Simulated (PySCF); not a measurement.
Run report: P2H4, property calculation (part 1 of 2)

- system: P2H4, SMILES PP
- method: MP2/aug-cc-pVTZ, RHF, sfX2C (PySCF 2.14.0)

The geometry comes from this level: PBE0-D4/def2-TZVP.

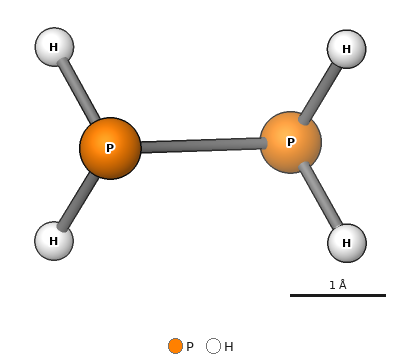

*The input geometry (ball-and-stick view, seen on its broad side).*

Bond lengths as drawn: H–P 1.42 Å and P–P 2.23 Å.

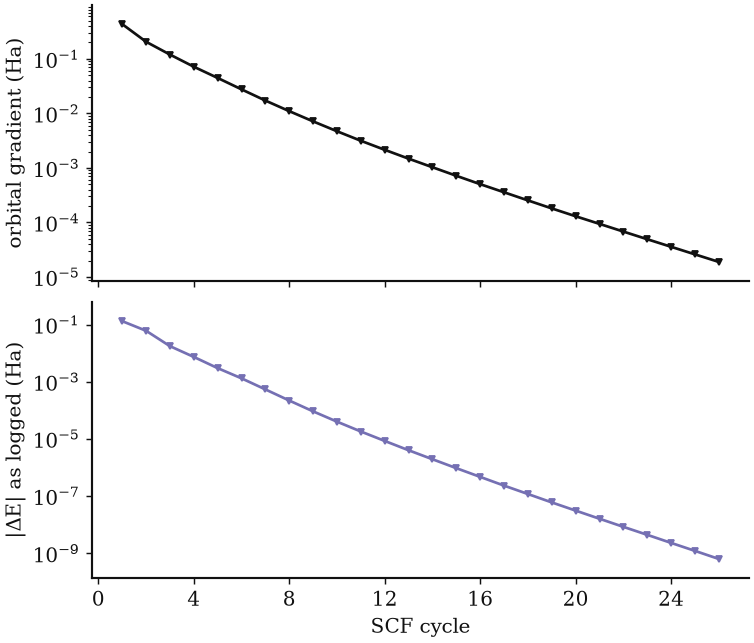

*Convergence of the self-consistent field: orbital gradient and size of the energy change against the SCF cycle.*

The residual falls at every step.

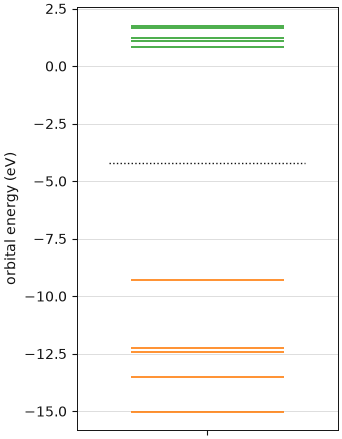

*Orbital energies near the frontier (SCF reference); the dotted line parts filled from empty levels, and levels within 0.02 eV of each other stand side by side.*

Highest filled −9.29 eV, lowest empty 0.83 eV, 10.12 eV apart.

The input that produced these results follows, with the program's output.

**The input (input.py)**
```python
import numpy
from pyscf import gto, scf, mp, lo

mol = gto.M(
    atom='''
P        0.365100      -1.048800      -0.082300
P       -0.365200       1.049100       0.078100
H       -0.497000      -1.521600       0.945000
H       -0.572100      -1.392900      -1.094900
H        0.502800       1.524600      -0.942900
H        0.566400       1.389600       1.097000
''',
    max_memory=1860,
    spin=0,
    verbose=4,
    symmetry=True,
    basis='aug-cc-pvtz',
)

mf = mol.RHF()
mf = mf.x2c()
mf.level_shift = 1.0
mf.kernel()

pt = mp.MP2(mf).run()
e_tot = pt.e_tot
print(f'total energy: {e_tot:.8f} hartree')
mf.analyze()
quad = mf.quad_moment()
occ = mf.mo_coeff[:, mf.mo_occ > 0]
iaos = lo.vec_lowdin(lo.iao.iao(mol, occ), mf.get_ovlp())
c = iaos.T @ mf.get_ovlp() @ occ
pop_iao, q_iao = scf.hf.mulliken_pop(lo.iao.reference_mol(mol), (c * mf.mo_occ[mf.mo_occ > 0]) @ c.T, numpy.eye(c.shape[0]), verbose=0)
print('IAO charges', numpy.round(q_iao, 4))
dm_corr = pt.make_rdm1(ao_repr=True)
dip_corr = mf.dip_moment(mol, dm_corr)
```

Command:
```bash
OMP_NUM_THREADS=1 python input.py
```

**Log**
```
PySCF version 2.14.0

[INPUT] num. atoms = 6
[INPUT] num. electrons = 34
[INPUT] charge = 0
[INPUT] spin (= nelec alpha-beta = 2S) = 0
[INPUT] symmetry True subgroup None
[INPUT] Mole.unit = angstrom
[INPUT] Symbol           X                Y                Z      unit          X                Y                Z       unit  Magmom
[INPUT]  1 P      0.365100000000  -1.048800000000  -0.082300000000 AA    0.689939008079  -1.981944759444  -0.155524460052 Bohr   0.0
[INPUT]  2 P     -0.365200000000   1.049100000000   0.078100000000 AA   -0.690127980691   1.982511677281   0.147587610329 Bohr   0.0
[INPUT]  3 H     -0.497000000000  -1.521600000000   0.945000000000 AA   -0.939193883909  -2.875407271138   1.785791187714 Bohr   0.0
[INPUT]  4 H     -0.572100000000  -1.392900000000  -1.094900000000 AA   -1.081112315864  -2.632199518907  -2.069061133786 Bohr   0.0
[INPUT]  5 H      0.502800000000   1.524600000000  -0.942900000000 AA    0.950154295431   2.881076449512  -1.781822762852 Bohr   0.0
[INPUT]  6 H      0.566400000000   1.389600000000   1.097000000000 AA    1.070340876954   2.625963422696   2.073029558648 Bohr   0.0

nuclear repulsion = 88.6190539750159
point group symmetry = C1
symmetry origin: [0. 0. 0.]
symmetry axis x: [1. 0. 0.]
symmetry axis y: [0. 1. 0.]
symmetry axis z: [0. 0. 1.]
num. orbitals of irrep A = 192
number of shells = 62
number of NR pGTOs = 250
number of NR cGTOs = 192
basis = aug-cc-pvtz
ecp = {}

******** <class 'pyscf.x2c.sfx2c1e.sfX2C1eRHF'> ********
method = sfX2C1eRHF
initial guess = minao
damping factor = 0
level_shift factor = 1.0
DIIS = <class 'pyscf.scf.diis.CDIIS'>
diis_start_cycle = 1
diis_space = 8
diis_damp = 0
SCF conv_tol = 1e-09
SCF conv_tol_grad = None
SCF max_cycles = 50
direct_scf = True
direct_scf_tol = 1e-13

******** <class 'pyscf.x2c.sfx2c1e.SpinFreeX2CHelper'> ********
approx = 1e
xuncontract = 1
Set gradient conv threshold to 3.16228e-05
Initial guess from minao.
init E= -685.061502001643
  HOMO = 0.256850063594305  LUMO = 0.828892484581546  gap/eV = 15.56607
cycle= 1 E= -685.192410134554  delta_E= -0.131  |g|= 0.434  |ddm|= 1.73
  HOMO = -0.3574452315033  LUMO = 1.02473925963446  gap/eV = 37.61116
cycle= 2 E= -685.252767252021  delta_E= -0.0604  |g|= 0.206  |ddm|= 0.233
  HOMO = -0.338480801376297  LUMO = 1.02940059501438  gap/eV = 37.22195
cycle= 3 E= -685.270300592577  delta_E= -0.0175  |g|= 0.12  |ddm|= 0.126
  HOMO = -0.339234461984955  LUMO = 1.02990724809606  gap/eV = 37.25624
cycle= 4 E= -685.277655345913  delta_E= -0.00735  |g|= 0.0718  |ddm|= 0.0834
  HOMO = -0.338454612660303  LUMO = 1.03018109525107  gap/eV = 37.24247
cycle= 5 E= -685.280637897556  delta_E= -0.00298  |g|= 0.0447  |ddm|= 0.0589
  HOMO = -0.340353633082076  LUMO = 1.03023210253349  gap/eV = 37.29554
cycle= 6 E= -685.281943158002  delta_E= -0.00131  |g|= 0.0276  |ddm|= 0.0471
  HOMO = -0.341032093500308  LUMO = 1.03026575096094  gap/eV = 37.31491
cycle= 7 E= -685.282480251301  delta_E= -0.000537  |g|= 0.0172  |ddm|= 0.0361
  HOMO = -0.341160703571152  LUMO = 1.0303092134218  gap/eV = 37.31960
cycle= 8 E= -685.282699575479  delta_E= -0.000219  |g|= 0.011  |ddm|= 0.0244
  HOMO = -0.341458113757431  LUMO = 1.03031258738735  gap/eV = 37.32778
cycle= 9 E= -685.282791205119  delta_E= -9.16e-05  |g|= 0.00714  |ddm|= 0.0143
  HOMO = -0.341506535703889  LUMO = 1.03031774038978  gap/eV = 37.32924
cycle= 10 E= -685.28283118146  delta_E= -4e-05  |g|= 0.00471  |ddm|= 0.00793
  HOMO = -0.341517655293705  LUMO = 1.0303189390031  gap/eV = 37.32958
cycle= 11 E= -685.282849300176  delta_E= -1.81e-05  |g|= 0.00315  |ddm|= 0.00483
  HOMO = -0.341506160851035  LUMO = 1.03032056995722  gap/eV = 37.32931
cycle= 12 E= -685.282857774747  delta_E= -8.47e-06  |g|= 0.00215  |ddm|= 0.00338
  HOMO = -0.341515740543919  LUMO = 1.0303203020395  gap/eV = 37.32956
cycle= 13 E= -685.282861776538  delta_E= -4e-06  |g|= 0.00148  |ddm|= 0.00235
  HOMO = -0.341514901949356  LUMO = 1.0303199077607  gap/eV = 37.32953
cycle= 14 E= -685.282863719712  delta_E= -1.94e-06  |g|= 0.00103  |ddm|= 0.00166
  HOMO = -0.34152057974886  LUMO = 1.03031963040796  gap/eV = 37.32967
cycle= 15 E= -685.282864666089  delta_E= -9.46e-07  |g|= 0.000718  |ddm|= 0.00113
  HOMO = -0.341522462977304  LUMO = 1.03031982884705  gap/eV = 37.32973
cycle= 16 E= -685.282865134378  delta_E= -4.68e-07  |g|= 0.000504  |ddm|= 0.000784
  HOMO = -0.341521372512531  LUMO = 1.03032034939282  gap/eV = 37.32971
cycle= 17 E= -685.282865366057  delta_E= -2.32e-07  |g|= 0.000358  |ddm|= 0.000564
  HOMO = -0.34152467861959  LUMO = 1.03032011425628  gap/eV = 37.32980
cycle= 18 E= -685.282865484053  delta_E= -1.18e-07  |g|= 0.000254  |ddm|= 0.000434
  HOMO = -0.341523179980776  LUMO = 1.03032031064539  gap/eV = 37.32976
cycle= 19 E= -685.282865543974  delta_E= -5.99e-08  |g|= 0.000181  |ddm|= 0.000342
  HOMO = -0.341523140024833  LUMO = 1.03032030811496  gap/eV = 37.32976
cycle= 20 E= -685.28286557495  delta_E= -3.1e-08  |g|= 0.00013  |ddm|= 0.000281
  HOMO = -0.341522181913019  LUMO = 1.03032034981405  gap/eV = 37.32974
cycle= 21 E= -685.282865591019  delta_E= -1.61e-08  |g|= 9.42e-05  |ddm|= 0.000234
  HOMO = -0.341522639841862  LUMO = 1.03032030471081  gap/eV = 37.32975
cycle= 22 E= -685.282865599402  delta_E= -8.38e-09  |g|= 6.81e-05  |ddm|= 0.000191
  HOMO = -0.341522718459689  LUMO = 1.03032028883032  gap/eV = 37.32975
cycle= 23 E= -685.282865603807  delta_E= -4.41e-09  |g|= 4.93e-05  |ddm|= 0.00016
  HOMO = -0.341522574587032  LUMO = 1.03032029833585  gap/eV = 37.32975
cycle= 24 E= -685.282865606109  delta_E= -2.3e-09  |g|= 3.58e-05  |ddm|= 0.000128
  HOMO = -0.341522622403026  LUMO = 1.03032029002993  gap/eV = 37.32975
cycle= 25 E= -685.28286560732  delta_E= -1.21e-09  |g|= 2.6e-05  |ddm|= 0.000103
  HOMO = -0.341522527085848  LUMO = 1.03032029723785  gap/eV = 37.32974
cycle= 26 E= -685.282865607951  delta_E= -6.31e-10  |g|= 1.89e-05  |ddm|= 7.99e-05
  HOMO = -0.341522060556757  LUMO = 0.0303203160337162  gap/eV = 10.11835
Extra cycle  E= -685.282865608558  delta_E= -6.07e-10  |g|= 6.78e-06  |ddm|= 0.000197
converged SCF energy = -685.282865608558

******** <class 'pyscf.mp.mp2.RMP2'> ********
nocc = 17, nmo = 192
E(RMP2) = -685.706355325392  E_corr = -0.423489716834334
E(SCS-RMP2) = -685.712005165655  E_corr = -0.42913955709767
E_corr(same-spin) = -0.091209349734843
E_corr(oppo-spin) = -0.332280367099491
total energy: -685.70635533 hartree
**** SCF Summaries ****
Total Energy =                        -685.282865608557586
Nuclear Repulsion Energy =              88.619053975015930
One-electron Energy =                -1124.203862428034654
Two-electron Energy =                  350.301942844461053
Two-electron Coulomb Energy =          397.024549724465487
DFT Exchange-Correlation Energy =      -46.722606880004435
HOMO-LUMO gap [eV] =                    10.118346447997585
**** MO energy ****
MO #1   energy= -80.1919179658014  occ= 2
MO #2   energy= -80.1918987520072  occ= 2
MO #3   energy= -7.53261773811644  occ= 2
MO #4   energy= -7.5324798233255   occ= 2
MO #5   energy= -5.394926205953    occ= 2
MO #6   energy= -5.3949231785729   occ= 2
MO #7   energy= -5.39488730272698  occ= 2
MO #8   energy= -5.39465124899857  occ= 2
MO #9   energy= -5.39391651743817  occ= 2
MO #10  energy= -5.39378587144059  occ= 2
MO #11  energy= -0.906822468329871 occ= 2
MO #12  energy= -0.779693604094337 occ= 2
MO #13  energy= -0.551824938393068 occ= 2
MO #14  energy= -0.497042457923337 occ= 2
MO #15  energy= -0.457370677624623 occ= 2
MO #16  energy= -0.449697053584554 occ= 2
MO #17  energy= -0.341522060556757 occ= 2
MO #18  energy= 0.0303203160337162 occ= 0
MO #19  energy= 0.039261993515239  occ= 0
MO #20  energy= 0.0453729090613275 occ= 0
MO #21  energy= 0.0602184498104597 occ= 0
MO #22  energy= 0.0647315672282131 occ= 0
MO #23  energy= 0.0808748011250564 occ= 0
MO #24  energy= 0.0852417975983404 occ= 0
MO #25  energy= 0.0950085831663214 occ= 0
MO #26  energy= 0.109171610195685  occ= 0
MO #27  energy= 0.123213725205557  occ= 0
MO #28  energy= 0.132732165453415  occ= 0
MO #29  energy= 0.148618751408886  occ= 0
MO #30  energy= 0.154141405121086  occ= 0
MO #31  energy= 0.159456681373191  occ= 0
MO #32  energy= 0.169145596794028  occ= 0
MO #33  energy= 0.170869339769732  occ= 0
MO #34  energy= 0.223742955732594  occ= 0
MO #35  energy= 0.225355747852229  occ= 0
MO #36  energy= 0.235519032305159  occ= 0
MO #37  energy= 0.24956914878995   occ= 0
MO #38  energy= 0.270412813602459  occ= 0
MO #39  energy= 0.271460577046113  occ= 0
MO #40  energy= 0.289584179525107  occ= 0
MO #41  energy= 0.29569780711713   occ= 0
MO #42  energy= 0.296932114707816  occ= 0
MO #43  energy= 0.304801701341491  occ= 0
MO #44  energy= 0.326418920358884  occ= 0
MO #45  energy= 0.336904652492592  occ= 0
MO #46  energy= 0.347057997139259  occ= 0
MO #47  energy= 0.350462887317306  occ= 0
MO #48  energy= 0.355631456975665  occ= 0
MO #49  energy= 0.356099021176593  occ= 0
MO #50  energy= 0.362724794089154  occ= 0
MO #51  energy= 0.364966790500536  occ= 0
MO #52  energy= 0.37821629730492   occ= 0
MO #53  energy= 0.378781718513541  occ= 0
MO #54  energy= 0.38083367123616   occ= 0
MO #55  energy= 0.447092581911113  occ= 0
MO #56  energy= 0.448901849129213  occ= 0
MO #57  energy= 0.523323870851386  occ= 0
MO #58  energy= 0.528042990947201  occ= 0
MO #59  energy= 0.530433366621833  occ= 0
MO #60  energy= 0.553175901364504  occ= 0
MO #61  energy= 0.590587246729637  occ= 0
MO #62  energy= 0.615921122320583  occ= 0
MO #63  energy= 0.642158039831646  occ= 0
MO #64  energy= 0.6425945179809    occ= 0
MO #65  energy= 0.65344527343755   occ= 0
MO #66  energy= 0.665705870603905  occ= 0
MO #67  energy= 0.667708475527618  occ= 0
MO #68  energy= 0.671169138158356  occ= 0
MO #69  energy= 0.676781535477288  occ= 0
MO #70  energy= 0.703443779257727  occ= 0
MO #71  energy= 0.708332178940494  occ= 0
MO #72  energy= 0.71305761962187   occ= 0
MO #73  energy= 0.714026678210891  occ= 0
MO #74  energy= 0.763388336988149  occ= 0
MO #75  energy= 0.763488202646481  occ= 0
MO #76  energy= 0.774026196101215  occ= 0
MO #77  energy= 0.806593845773718  occ= 0
MO #78  energy= 0.824886098005604  occ= 0
MO #79  energy= 0.841040381458975  occ= 0
MO #80  energy= 0.852324475022399  occ= 0
MO #81  energy= 0.868150766879326  occ= 0
MO #82  energy= 0.87746384611048   occ= 0
MO #83  energy= 0.909241349698561  occ= 0
MO #84  energy= 0.921522762470942  occ= 0
MO #85  energy= 0.928960223428509  occ= 0
MO #86  energy= 0.970169575440761  occ= 0
MO #87  energy= 0.987263781919192  occ= 0
MO #88  energy= 0.98909252623783   occ= 0
MO #89  energy= 1.02230578499336   occ= 0
MO #90  energy= 1.0241634632979    occ= 0
MO #91  energy= 1.04733350482477   occ= 0
```

The PySCF run behind this (6 atoms in its input) took 50 s on one thread of Arm Neoverse V2. The host was shared, so the time is rough.
